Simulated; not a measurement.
**Random start for liquid MgCl2 at 1100 K (102 atoms), the geometry as built**

102 atoms (34 Mg, 68 Cl) packed at random in a cube at 1.64 g/cm³ and pushed apart as soft spheres, cations and anions kept from their own kind; a start for melting by ab initio MD, not an equilibrated structure. The density is the measured one of the melt at 1100 K (1.6438 g/cm³).

Calculated values (Kohn-Sham DFT, PBE+D3(BJ), PAW (set soft_2), plane waves; cutoff 420 eV, Γ point, fermi-dirac smearing of 0.142 eV; density 1.64 g/cm³) for the geometry as built.

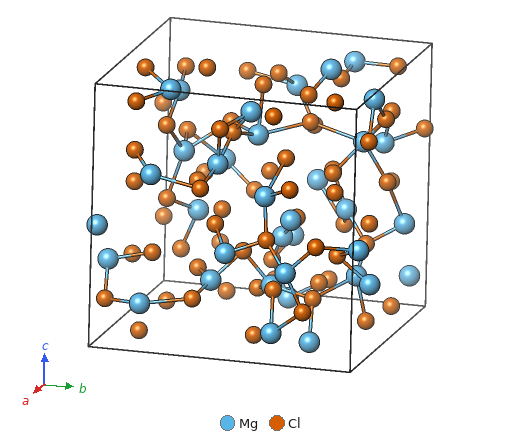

The structure (magnesium blue, chlorine orange). Bonds to atoms that aren't drawn are left out. Some periodic images of atoms are drawn too.

Cell vectors (Å):

```
14.843 0.000 0.000
0.000 14.843 0.000
0.000 0.000 14.843
```

Positions (Å):

```
1 Mg 10.886 7.761 13.028
2 Mg 1.961 7.828 3.819
3 Mg 14.787 11.009 5.199
4 Mg 13.778 10.008 1.464
5 Mg 1.623 7.722 12.190
6 Mg 6.817 11.088 14.722
7 Mg 9.070 14.213 13.901
8 Mg 10.735 5.675 3.282
9 Mg 4.754 3.192 5.496
10 Mg 6.696 2.847 9.286
11 Mg 5.449 8.184 4.659
12 Mg 1.975 9.118 7.084
13 Mg 2.678 13.014 9.728
14 Mg 0.917 10.758 13.646
15 Mg 12.157 6.304 10.255
16 Mg 4.239 14.733 5.709
17 Mg 13.652 14.823 6.577
18 Mg 11.358 0.009 4.081
19 Mg 9.422 8.739 2.963
20 Mg 9.624 9.806 6.781
21 Mg 2.372 3.965 7.843
22 Mg 0.564 14.057 1.787
23 Mg 7.333 12.962 3.377
24 Mg 3.689 8.108 0.750
25 Mg 14.763 3.258 10.020
26 Mg 7.324 7.189 10.774
27 Mg 10.876 11.385 0.365
28 Mg 12.507 3.630 14.296
29 Mg 6.552 2.460 12.632
30 Mg 6.055 12.821 10.615
31 Mg 14.084 7.379 5.805
32 Mg 13.002 9.255 8.915
33 Mg 13.731 2.516 2.409
34 Mg 4.259 11.421 6.208
35 Cl 9.830 4.535 8.577
36 Cl 3.661 4.595 0.783
37 Cl 9.703 6.430 11.448
38 Cl 5.755 10.401 2.333
39 Cl 12.504 12.957 14.469
40 Cl 2.178 8.913 10.205
41 Cl 11.213 2.462 4.660
42 Cl 3.669 13.938 0.842
43 Cl 5.387 5.110 10.860
44 Cl 14.567 11.990 3.033
45 Cl 3.761 7.266 13.366
46 Cl 0.810 2.387 6.563
47 Cl 8.880 2.437 11.255
48 Cl 11.136 12.684 8.996
49 Cl 13.545 9.553 6.616
50 Cl 7.193 7.381 13.604
51 Cl 6.895 2.123 0.809
52 Cl 7.282 5.249 6.375
53 Cl 2.401 10.811 4.848
54 Cl 7.864 11.632 9.177
55 Cl 6.523 1.892 6.478
56 Cl 4.324 2.138 3.102
57 Cl 9.007 4.687 14.747
58 Cl 0.991 13.231 13.640
59 Cl 10.614 1.645 0.022
60 Cl 7.308 9.495 6.324
61 Cl 5.368 14.035 8.274
62 Cl 8.037 0.442 3.588
63 Cl 14.330 11.022 9.800
64 Cl 8.533 13.951 6.723
65 Cl 7.267 14.392 12.342
66 Cl 1.059 0.005 10.305
67 Cl 3.912 13.761 11.896
68 Cl 1.419 4.839 12.676
69 Cl 8.885 10.434 13.739
70 Cl 12.276 6.283 6.900
71 Cl 1.092 3.443 2.775
72 Cl 4.094 7.248 2.933
73 Cl 7.081 13.484 0.814
74 Cl 11.667 13.056 5.615
75 Cl 14.414 2.237 13.967
76 Cl 3.269 10.675 13.279
77 Cl 3.689 2.157 9.654
78 Cl 12.986 6.614 12.466
79 Cl 12.126 9.605 3.480
80 Cl 13.036 1.836 10.838
81 Cl 1.055 0.197 3.920
82 Cl 5.337 12.890 4.675
83 Cl 4.026 2.071 13.314
84 Cl 13.030 5.290 2.774
85 Cl 10.682 1.204 8.407
86 Cl 0.018 12.729 6.858
87 Cl 9.675 7.167 4.811
88 Cl 6.030 9.781 11.428
89 Cl 4.549 10.696 8.458
90 Cl 2.022 9.899 1.550
91 Cl 5.278 7.338 8.238
92 Cl 14.583 6.026 9.451
93 Cl 7.452 7.410 2.194
94 Cl 10.375 9.660 10.465
95 Cl 10.685 14.417 11.936
96 Cl 11.018 8.263 0.510
97 Cl 13.582 9.795 13.640
98 Cl 0.805 6.513 0.903
99 Cl 8.240 4.223 3.231
100 Cl 2.811 5.802 6.392
101 Cl 9.201 11.036 2.363
102 Cl 12.861 0.304 2.258
```

Predict the forces.

Columns: atom, fx, fy, fz (forces in eV/Å).

```
1 -0.734 0.070 -0.284
2 -1.186 -0.270 -0.320
3 -0.063 0.800 -0.102
4 0.115 -0.431 0.275
5 1.311 -1.689 -0.039
6 -0.330 -0.012 0.562
7 0.674 1.406 -1.145
8 -1.124 -1.568 0.153
9 1.149 -0.044 -1.549
10 0.242 0.644 -0.160
11 1.603 -0.019 0.481
12 0.748 -0.774 0.882
13 0.023 1.516 1.435
14 1.196 1.952 -0.132
15 -0.745 -0.661 -0.777
16 0.657 1.246 0.225
17 -0.307 -0.261 0.414
18 -1.266 1.164 0.663
19 -0.799 -0.895 -0.436
20 -0.488 0.573 0.812
21 0.107 -0.723 0.205
22 1.206 0.124 -0.492
23 0.619 1.186 -0.731
24 -0.765 -0.283 -1.290
25 -0.502 -0.572 1.263
26 -1.404 0.143 1.182
27 -0.369 -0.230 -0.686
28 -0.466 -1.510 -0.563
29 -0.319 -0.189 1.388
30 0.416 -0.317 -0.169
31 0.006 -0.871 -0.310
32 -0.437 1.287 1.464
33 1.233 1.046 0.641
34 0.892 -0.375 1.088
35 0.298 0.268 0.413
36 0.116 0.224 0.057
37 0.288 -0.062 -0.253
38 0.217 0.290 -0.589
39 -1.052 -1.133 1.018
40 -0.475 -0.408 0.140
41 0.898 -1.253 -0.494
42 -0.857 -0.127 0.587
43 1.607 -0.588 -0.359
44 -0.361 -0.408 -0.662
45 -0.479 0.507 0.382
46 0.100 0.206 0.903
47 -2.604 0.307 -0.174
48 0.108 -0.206 -0.418
49 -0.365 0.354 -0.119
50 0.274 0.097 -0.933
51 0.071 0.057 -1.175
52 -0.982 -0.118 -0.293
53 -0.012 0.133 0.079
54 -0.646 0.543 0.540
55 -1.060 0.200 0.527
56 0.186 0.175 2.335
57 0.933 0.281 -0.050
58 -0.750 -0.806 1.097
59 0.429 0.324 -0.054
60 -0.150 0.000 -0.815
61 -1.101 -0.255 -0.134
62 0.460 -1.474 -0.061
63 -0.232 -0.794 -0.178
64 -0.050 -0.410 -0.378
65 -0.481 -0.204 -0.178
66 0.491 -1.001 -1.044
67 0.714 -1.200 -1.865
68 -0.548 0.934 -1.181
69 0.443 0.917 0.488
70 0.743 0.590 -0.241
71 -1.409 -0.558 -0.125
72 -0.086 -0.483 0.386
73 0.654 -1.080 -0.433
74 0.720 1.064 -0.676
75 -1.112 0.785 1.218
76 -0.871 -0.693 0.170
77 0.239 1.191 -1.269
78 -0.366 -0.055 0.252
79 0.415 -0.064 -0.742
80 0.802 1.348 -0.607
81 -0.222 -0.469 -0.093
82 -0.427 -0.182 0.127
83 1.511 0.307 -0.469
84 -0.964 -0.241 -0.173
85 0.549 -0.268 -0.473
86 0.306 0.358 -0.076
87 0.511 0.540 -0.555
88 0.456 0.200 0.099
89 -1.263 0.578 -0.826
90 -0.442 -0.473 -0.015
91 0.275 0.179 -0.072
92 -0.420 -0.574 0.114
93 0.682 1.012 0.794
94 1.213 -0.984 -0.152
95 -0.672 -0.525 1.185
96 0.068 0.377 0.270
97 0.666 -0.023 0.851
98 0.324 1.239 0.455
99 1.199 0.542 0.113
100 0.025 -0.781 0.075
101 0.229 0.600 0.029
102 0.351 -0.283 -0.250
```

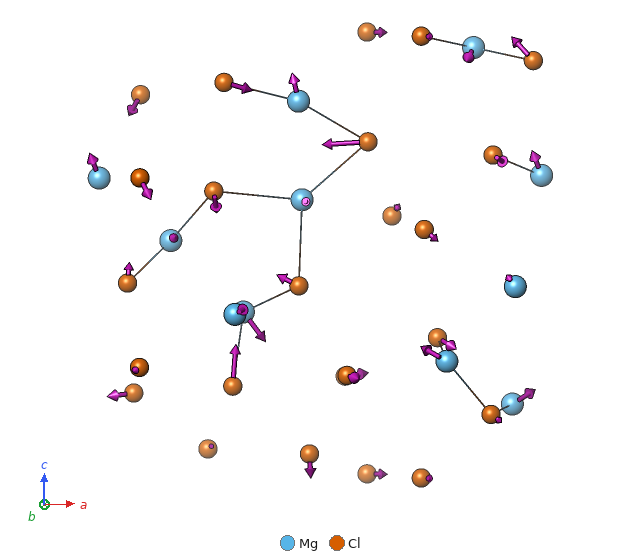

The forces as arrows, the longest 2.63 eV/Å. Drawn is a slice 5 Å thick, seen along the normal of the ac plane. Bonds to atoms that aren't drawn are left out.

The program warns that the dispersion model switches its C6 values near this geometry, which can put artefacts into forces and pressure. Only the Γ point is sampled, in a cell whose shortest periodic width is 15 Å.

The r.m.s. force component is 0.741 eV/Å; the longest force, 2.63 eV/Å, acts on Cl47.

The run (SCF, PBE+D3(BJ), MgCl2, 102 atoms, k-mesh 1×1×1, cutoff 420 eV) took 1.6 s on 1 × NVIDIA GB200 with 32 threads of Arm Neoverse V2, shared host.

[Logs are printed without paths, hosts, clocks, repeated set-up lines and the standing remarks that a program may print on its own settings, such as how far it seeks lower states.]

[Hosts, paths, dates, database ids (printed as entryN), source tags and the programs' standing remarks are cut or masked in the printed files.]
